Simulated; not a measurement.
# Metal on semiconductor: Si/CaF2/NiSi2, part 3 of 5

Aim: where the metal's Fermi level sits in the semiconductor's gap in Si/CaF2/NiSi2, and what the stack passes. The semiconductor is Si diamond(111), undoped, with its far face capped by hydrogen, and the metal is NiSi2 fluorite(111), with CaF2 fluorite(111) between them (whole trilayers). After relaxation the nearest pair at the metal is Si–F at 3.74 Å, at a slant, too long for a bond. The common net has a side of 3.868 Å, which strains the semiconductor by +0.0 %, the layer between by -0.7 % and the metal by +0.7 %, against typed lattice constants near PBE's. The first steps treat the bulk crystals alone.

PBE DFT, plane waves, PAW files (the session's first sound run).

So far. Step 4 (Relaxing the interfaces): The largest force component on a free atom ends at 0.018 eV/Å. At one or more of this run's solves the program warned of density in the dipole ramp over its bound, where dipole, forces and levels can be off.

## (5) T(E) from the semiconductor into the metal, atomic planes in the barrier 6, gap between the electrodes 10.83 Å

This step: PBE DFT, plane waves, PAW files; ballistic transmission by layer matching between semi-infinite leads.

System of this step: Si/CaF2/NiSi2. The cell holds 53 atoms: 37 Si, 4 F, 2 Ca, 9 Ni and 1 H. Its edges and angles: a = 3.868 Å, b = 3.868 Å, c = 95.191 Å, α = 90.0°, β = 90.0°, γ = 120.0°. Regions: left electrode, 20 atoms (20 Si); barrier, 6 atoms (4 F and 2 Ca); right electrode, 26 atoms (17 Si and 9 Ni). Vacuum lies along c.

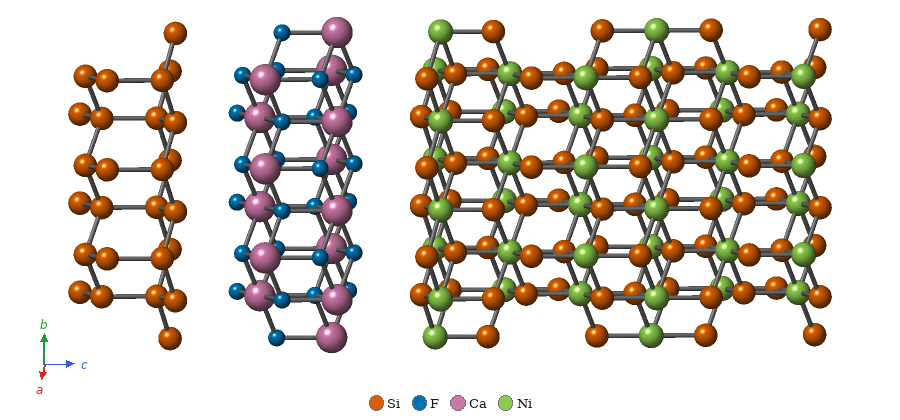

The cell of this step (silicon orange, fluorine blue, calcium pink, nickel green, hydrogen grey). Drawn is a stretch of 32 Å of the 67 Å that the atoms span along c, seen along the normal of the bc plane, with neighbouring cells across it.

The semiconductor is one lead and the metal the other. The lead's open channels mark its band edges against the Fermi level.

The input, input.yaml:

```yaml
crystal:
  lattice:
    - [3.868, 0.0, 0.0]
    - [-1.934, 3.3497862618, 0.0]
    - [0.0, 0.0, 95.190622691]
  atoms:
    - { symbol: Si, position: [0.66666667, 0.33333333, 0.1628311651] }
    - { symbol: Si, position: [0.0, 0.0, 0.1711251386] }
    - { symbol: Si, position: [0.0, 0.0, 0.1960070591] }
    - { symbol: Si, position: [0.33333333, 0.66666667, 0.2043010326] }
    - { symbol: Si, position: [0.33333333, 0.66666667, 0.2291829532] }
    - { symbol: Si, position: [0.66666667, 0.33333333, 0.2374769267] }
    - { symbol: Si, position: [0.66666667, 0.33333333, 0.2623588472] }
    - { symbol: Si, position: [0.0, 0.0, 0.2706528207] }
    - { symbol: Si, position: [0.0, 0.0, 0.2955347412] }
    - { symbol: Si, position: [0.33333333, 0.66666667, 0.3038287147] }
    - { symbol: Si, position: [0.33333333, 0.66666667, 0.3287106352] }
    - { symbol: Si, position: [0.66666667, 0.33333333, 0.3370046087] }
    - { symbol: Si, position: [0.66666667, 0.33333333, 0.3618865293] }
    - { symbol: Si, position: [0.0, 0.0, 0.3701805028] }
    - { symbol: Si, position: [0.0, 0.0, 0.3950624233] }
    - { symbol: Si, position: [0.33333333, 0.66666667, 0.4033563968] }
    - { symbol: Si, position: [0.33333333, 0.66666667, 0.4282383173] }
    - { symbol: Si, position: [0.66666667, 0.33333333, 0.4365322908] }
    - { symbol: Si, position: [0.66666667, 0.33333333, 0.4616045908] }
    - { symbol: Si, position: [0.0, 0.0, 0.4684336343] }
    - { symbol: F, position: [0.33333333, 0.66666667, 0.4998484425] }
    - { symbol: Ca, position: [0.66666667, 0.33333333, 0.5085307353] }
    - { symbol: F, position: [0.0, 0.0, 0.5170126759] }
    - { symbol: F, position: [0.66666667, 0.33333333, 0.533532089] }
    - { symbol: Ca, position: [0.0, 0.0, 0.542046874] }
    - { symbol: F, position: [0.33333333, 0.66666667, 0.5506140182] }
    - { symbol: Si, position: [0.66666667, 0.33333333, 0.5821710751] }
    - { symbol: Ni, position: [0.0, 0.0, 0.5892369592] }
    - { symbol: Si, position: [0.33333333, 0.66666667, 0.5967536876] }
    - { symbol: Si, position: [0.0, 0.0, 0.6132582191] }
    - { symbol: Ni, position: [0.33333333, 0.66666667, 0.6215340025] }
    - { symbol: Si, position: [0.66666667, 0.33333333, 0.6298097858] }
    - { symbol: Si, position: [0.33333333, 0.66666667, 0.6463143173] }
    - { symbol: Ni, position: [0.66666667, 0.33333333, 0.6545901006] }
    - { symbol: Si, position: [0.0, 0.0, 0.6628658839] }
    - { symbol: Si, position: [0.66666667, 0.33333333, 0.6793704155] }
    - { symbol: Ni, position: [0.0, 0.0, 0.6876461988] }
    - { symbol: Si, position: [0.33333333, 0.66666667, 0.6959219821] }
    - { symbol: Si, position: [0.0, 0.0, 0.7124265136] }
    - { symbol: Ni, position: [0.33333333, 0.66666667, 0.7207022969] }
    - { symbol: Si, position: [0.66666667, 0.33333333, 0.7289780803] }
    - { symbol: Si, position: [0.33333333, 0.66666667, 0.7454826118] }
    - { symbol: Ni, position: [0.66666667, 0.33333333, 0.7537583951] }
    - { symbol: Si, position: [0.0, 0.0, 0.7620341784] }
    - { symbol: Si, position: [0.66666667, 0.33333333, 0.7785387099] }
    - { symbol: Ni, position: [0.0, 0.0, 0.7868144933] }
    - { symbol: Si, position: [0.33333333, 0.66666667, 0.7950902766] }
    - { symbol: Si, position: [0.0, 0.0, 0.8115948081] }
    - { symbol: Ni, position: [0.33333333, 0.66666667, 0.8198705914] }
    - { symbol: Si, position: [0.66666667, 0.33333333, 0.8281463747] }
    - { symbol: Si, position: [0.33333333, 0.66666667, 0.8446509063] }
    - { symbol: Ni, position: [0.66666667, 0.33333333, 0.8529266896] }
    - { symbol: H, position: [0.66666667, 0.33333333, 0.1470733104] }
kpoints:
  mp_grid: { grid: [8, 8, 1] }
scf:
  occupations: { method: fermi_dirac, width: 0.1 }
  max_iter: 150
hamiltonian:
  xc: pbe
efield:
  axis: 3
  dipole_correction: true
output:
  transmission:
    kmesh: [12, 12]
    e_range: [-2.5, 2.5]
    de: 0.05
    leads: [[8, 10], [38, 41]]
  dos: { projected: true, e_range: [-6, 5], de: 0.05 }
  write_potential: true
  write_density: true
  volumetric_format: npy
  elf: true
```

Run with:

```bash
$ dft run input.yaml --threads 8 --pin off --max-ram 24576MiB --backend cpu --events-out ev --progress --plain --runs-dir out
```

Numbers of over 12 decimals in the logs are rounded to 6 here.

What it wrote:

```text
[...]
Crystal: 53 atoms, lattice volume = 1233.382 Å³
Basis set: ecut = 420 eV, 24319 PW (Γ)
Bands: 233, of which v1, the nominal top of the filled ones, is band 180 counted from 1 (179 counted from 0)
Symmetry: 6 space group operations
[...]
k-points: 10 of 64 (time reversal used)
[...]
SCF iter   1: F=—  HF=-82983.549936 eV  |F-HF|=—  |Δ(HF+E_count)|=         —  Δρ=1.08e-2  dr2=6.70e1  ethr=1.77e-3  p=-0.023 e·Å  D=-3.36e-3 V/Å  ΔV_dip=0.32 eV  dr2_dipole=3.12e1  V_vac-E_F(+/−)=3.75/3.43 eV  ⟨swp⟩=8.6  Hψ=12114  notcnv=0  defer=91
[...]
SCF iter  17: F=-82983.270615 eV  HF=-82983.270615 eV  |F-HF|=3.88e-7  |Δ(HF+E_count)|=   3.95e-8  Δρ=1.82e-6  dr2=7.42e-8  ethr=2.79e-11  p=0.021 e·Å  D=3.08e-3 V/Å  ΔV_dip=-0.29 eV  dr2_dipole=3.05e-8  V_vac-E_F(+/−)=4.04/4.34 eV  ⟨swp⟩=16.7  Hψ=10520  notcnv=0
SCF 1 converged in 17 iterations: F = -82983.270615 eV  dr2 = 7.42e-8
[...]
transmission: 147 of 1406 steps passed
transmission: 282 of 1406 steps passed
[...]
transmission: 1406 of 1406 steps passed
WARN: The output density's exchange-correlation potential varies sharply where the density is thin. Do not read a vacuum level from v_tot or v_xc, or from such a field of the output density. On a cell that repeats whose density bears no net charge and no dipole along the vacuum's axis use v_es (v_loc + v_h of the components); under efield.dipole_correction with no amplitude use v_es + v_field, which holds any externa [...]
SCF converged after 17 iterations
Free energy (F): -82983.270615 eV
[...]
Internal energy: -82982.913211 eV  (E = F + TS)
E sigma→0 (E₀):  -82983.091913 eV
Entropy (-TS):   -0.357404 eV (-6.743 meV/atom)
Fermi energy:    4.851132 eV
Dipole field:    D = 0.002985 V/Å  (p = 0.020345 e·Å, saw-weighted, corrected)
Work function:   Φ+ = 4.0470 eV   Φ− = 4.3312 eV
[...]
--- Band table (eV; the first three rows and the last of 10) ---
  k-point 0: bands = [... 176 lower, 5.5412, 5.5796, 5.7496, 5.9803, 5.9803, 6.0232, 6.0339, 6.0932, ... 49 higher]
  k-point 1: bands = [... 176 lower, 5.1852, 5.2237, 5.4496, 5.5287, 5.5408, 5.5845, 5.7301, 5.9186, ... 49 higher]
  k-point 2: bands = [... 176 lower, 4.5018, 4.5610, 4.7854, 4.8345, 4.9442, 4.9566, 5.1226, 5.2973, ... 49 higher]
  k-point 9: bands = [... 176 lower, 3.3594, 3.7761, 3.9445, 4.5055, 4.6410, 4.6724, 5.2518, 5.5267, ... 49 higher]
--- Transmission ---
  basis      : 121 plane waves across, 74 finite elements along
  points     : 19, standing for a mesh of 12 x 12
  energies   : 101 from -2.500000 to 2.500000 eV about the Fermi level, 0.050000 eV apart; the leads are filled to 0.000000 eV, and channels, transmission and decay are at 0.000000 eV
  crystal 0  : Si2, at the sites [8, 10], period 3.1580 Å, over 28.42 Å; its Hamiltonian steps by up to 2.3 meV
    offset         : up to 0.0000 Å between an atom of the period and one for which it stands
    channels       : 0.000000e0 a spin
    conductance    : none, the energies end too early or step too widely for 300 K: set another output.transmission.e_range or a lower de, or, where they end at an eighth of basis.ecutwfc, a higher one
    slowest decay  : 0.0824 /Å at (0.0000, 0.0000)
  crystal 1  : Si2Ni1, at the sites [38, 41], period 3.1466 Å, over 25.17 Å; its Hamiltonian steps by up to 9.7 meV
[...]
channels       : 1.076389e0 a spin
[...]
slowest decay  : 0.0388 /Å at (0.3333, 0.1667)
  junction   : crystal 0 to crystal 1, 29.71 to 67.03 Å
    transmission   : 0.000000e0 a spin
[...]
```

Run time: 3.2 min. Hardware: 8 threads of Intel Xeon Platinum 8375C at 2.90GHz (Ice Lake), shared host; peak memory 10 GiB.

In the SCF lines HF is the Harris–Foulkes energy and dr2 the Hartree energy of the density residual, in eV; the loop may stop once dr2 is under the threshold and the program's other checks hold. Hψ counts applications of the Hamiltonian.

This step gave:

```yaml
free_energy: -82983.2706 eV
fermi_energy: 4.851 eV
level_to_which_the_leads_are_filled: 0 eV from the Fermi level
transmission_at_the_fermi_level_a_spin_zone_mean: 0
channels_of_the_lower_lead: 0
channels_of_the_upper_lead: 1.076
potential_step_in_the_lower_lead: 2.3 meV
potential_step_in_the_upper_lead: 9.7 meV
work_function_upper_face: 4.047 eV
work_function_lower_face: 4.331 eV
dipole_along_the_normal: 0.02035 e·Å
dipole_field: 0.002985 V/Å
```

One spin. Table of transmission, zone mean by energy, zero at the Fermi level:

```tsv
energy (eV)	transmission, zone mean
-2.500	5.4e-6
-2.000	4.1e-6
-1.500	4.3e-6
-1.000	4.7e-6
-0.500	1.5e-6
0.000	0
0.500	6.4e-7
1.000	7.9e-7
1.500	6.0e-6
2.000	2.2e-5
2.100	2.9e-4
2.200	2.7e-4
2.300	1.9e-4
2.500	2.1e-4
```

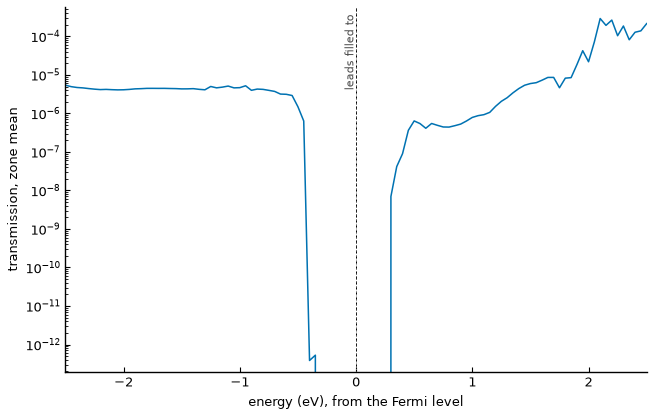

Transmission, zone mean, plotted against energy.

One spin. Open channels, zone mean against energy, zero at the Fermi level:

```tsv
energy (eV)	lower lead	upper lead
-2.500	1.59	1.76
-2.000	1.59	1.80
-1.500	1.05	1.59
-1.000	0.562	1.02
-0.500	0.146	0.681
0.000	0	1.08
0.500	0.208	1.51
1.000	0.667	2.01
1.500	1.36	1.34
2.000	2.15	1.45
2.500	1.78	2.92
```

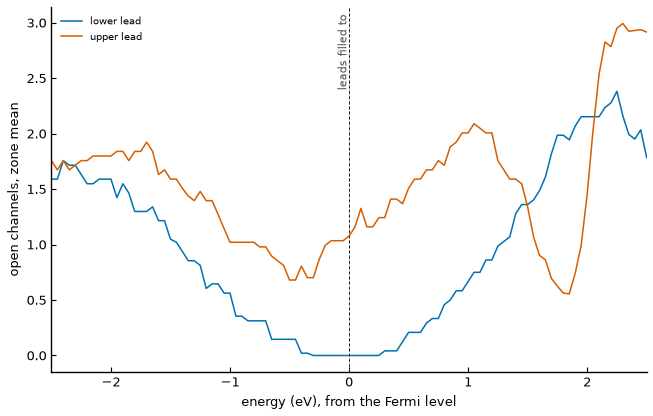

Open channels, zone mean, plotted against energy.

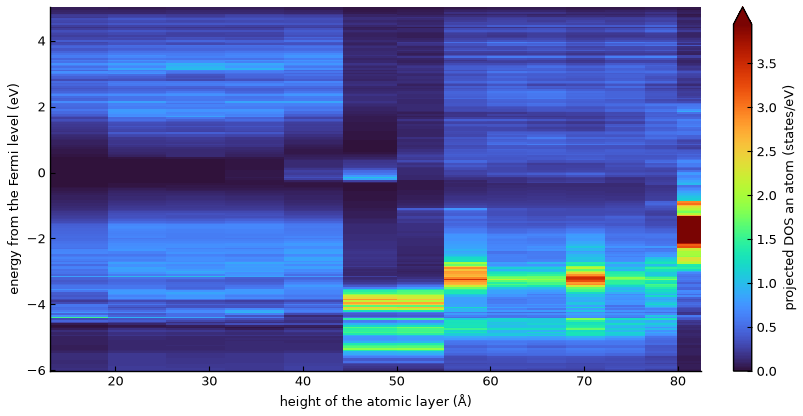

Projected DOS an atom over height of the atomic layer and energy from the Fermi level. Layers: H Si Si Si Si Si Si Si Si Si Si Si Si Si Si Si Si Si Si Si Si F Ca F F Ca F Si Ni Si Si Ni Si Si Ni Si Si Ni Si Si Ni Si Si Ni Si Si Ni Si Si Ni Si Si Ni; projections on atoms miss part of the total, and the computed bands can run out at the top of the range; a column is the mean of 4 neighbouring layers, the last of those left over.

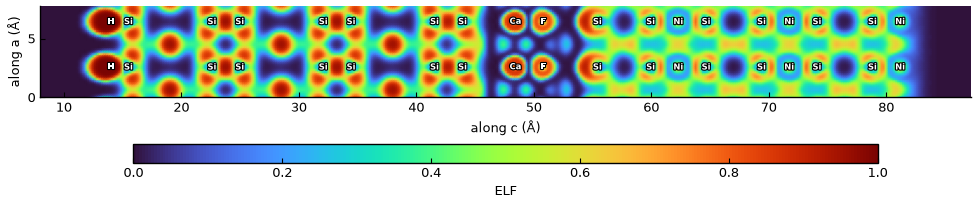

ELF in the ca plane at fractional y = 0.333, with atoms of Si and Ca and F and Ni and H within 0.2 Å of it. It is the smooth field of the valence electrons, not physical close to the nuclei. The far vacuum is left out of the map.

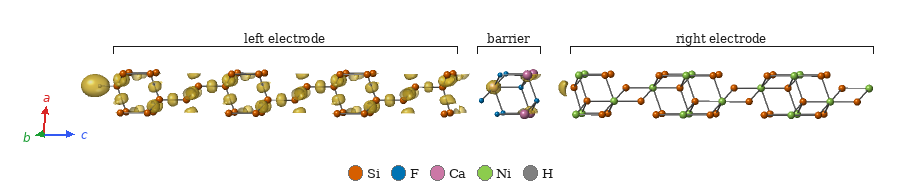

Surface of ELF = 0.85. Bonds to atoms that aren't drawn are left out. H lies hidden behind other atoms in this view.

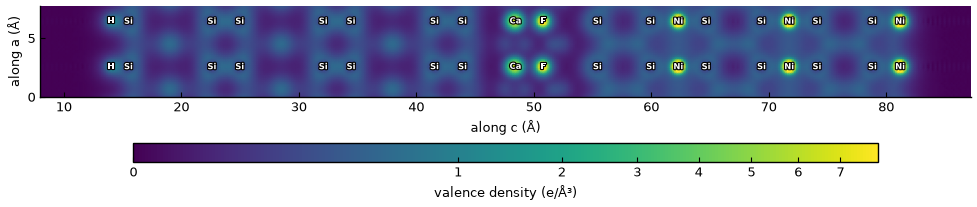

Valence density in the ca plane at fractional y = 0.333, with atoms of Si and Ca and F and Ni and H within 0.2 Å of it. It is the smooth field of the valence electrons, not physical close to the nuclei. The colour scale is stretched toward low values. The far vacuum is left out of the map.

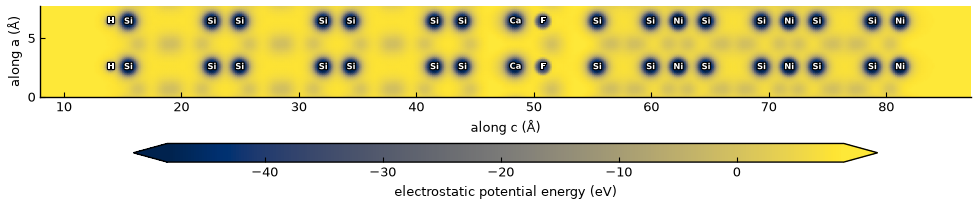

Electrostatic potential energy in the ca plane at fractional y = 0.333, with atoms of Si and Ca and F and Ni and H within 0.2 Å of it. With pseudopotentials it is smooth inside the atoms' cores, unlike the true potential. The far vacuum is left out of the map.

The semiconductor's channels close between -0.35 and +0.30 eV. In the worse lead the potential repeats within 9.7 meV, which the program lets pass.

[end of part 3 of 5]

[Logs are printed without paths, hosts, clocks, repeated set-up lines and the standing remarks that a program may print on its own settings, such as how far it seeks lower states.]

[Hosts, paths, dates, database ids (printed as entryN), source tags and the programs' standing remarks are cut or masked in the printed files.]
